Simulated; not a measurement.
# The band structure of In₂Se₂ 3 layers in an electric field

In₂Se₂ 3 layers, a = 4.030 Å in the plane. Calculated with the PBE functional (a plane-wave cutoff of 420 eV and 12 × 12 × 1 k-points). The field stands at right angles to the layer. Each panel has its zero at its own valence-band top.

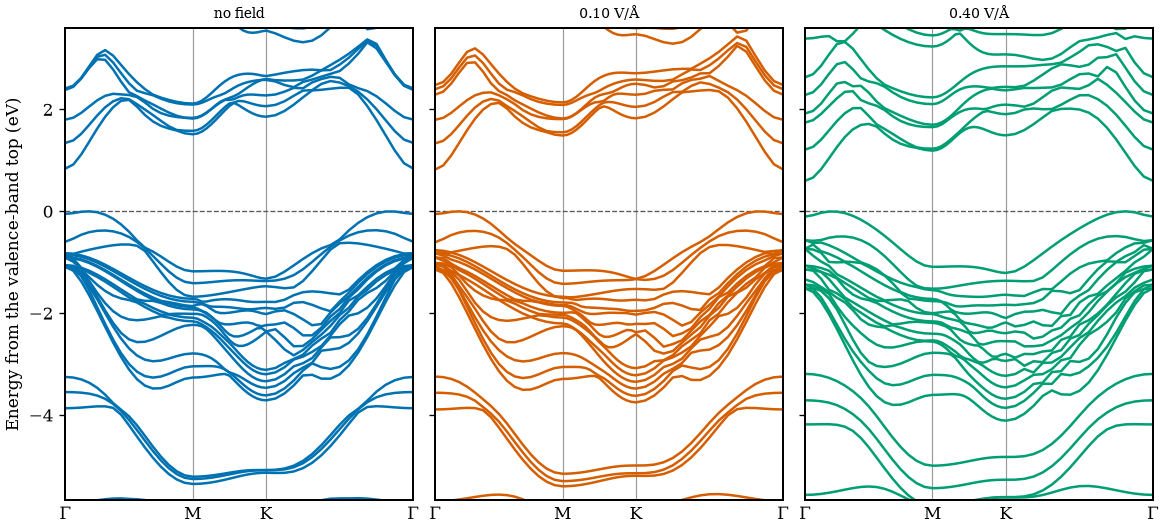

```
   field  gap on the path (eV)  smallest vertical gap (eV)                                     valence top  conduction bottom
no field                  0.84                        0.89  between Γ and M (about 19 % of the way from Γ)                  Γ
0.10 V/Å                  0.82                        0.88  between Γ and M (about 19 % of the way from Γ)                  Γ
0.40 V/Å                  0.60                        0.70  between Γ and K (about 19 % of the way from Γ)                  Γ
```

The gap on this path is largest with no field, 0.84 eV, and smallest with 0.40 V/Å, 0.60 eV. Spin–orbit coupling is left out.

Run times and hardware (PBE-D3(BJ), InSe, 12 atoms, k-mesh 12×12×1, cutoff 420 eV), all on 4 threads of Arm Neoverse V1, shared host:

| run | runs | wall time |
| --- | --- | --- |
| SCF, bands and DOS | 1 | 1.8 min |
| SCF and bands | 2 | 1.9 to 2 min each |
